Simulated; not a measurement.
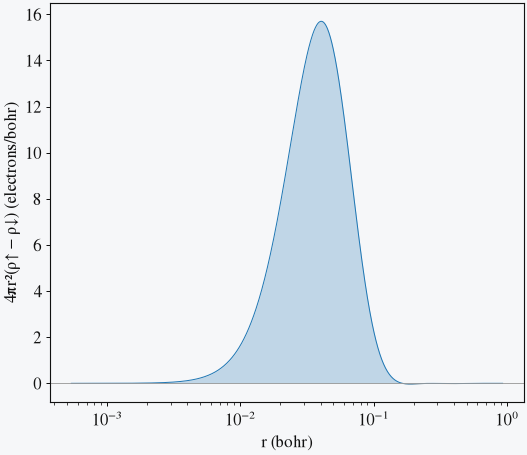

Np with charge +57.875 in the configuration [He] 2s2 2p5.125 3s2 3p6 3d10 4s2 4p6 (2p: 3 up, 2.125 down). The calculation used the in-house radial solver at this level: scalar-relativistic Kohn-Sham, PBE, spin-polarised, spherical densities, finite nucleus.

```
Z 93
configuration [He] 2s2 2p3 2p2.125 3s2 3p6 3d10 4s2 4p6
relativity scalar-relativistic
functional pbe,pbe
spin polarised
nucleus finite rms 5.7436 fm
c 137.035999084
```

The plot shows the radial spin density.

Question: Describe it and give its main numbers.

Answer: The curve integrates to 0.875 unpaired electrons, held by 2p (+0.875). Its largest value, 15.7 electrons/bohr, lies near r = 0.041 bohr. Regions of the opposite sign hold 0.0038 electrons in all, from the polarisation of filled shells.

Cost: the run behind this took 0.18 s of wall time on one thread (processor not recorded).
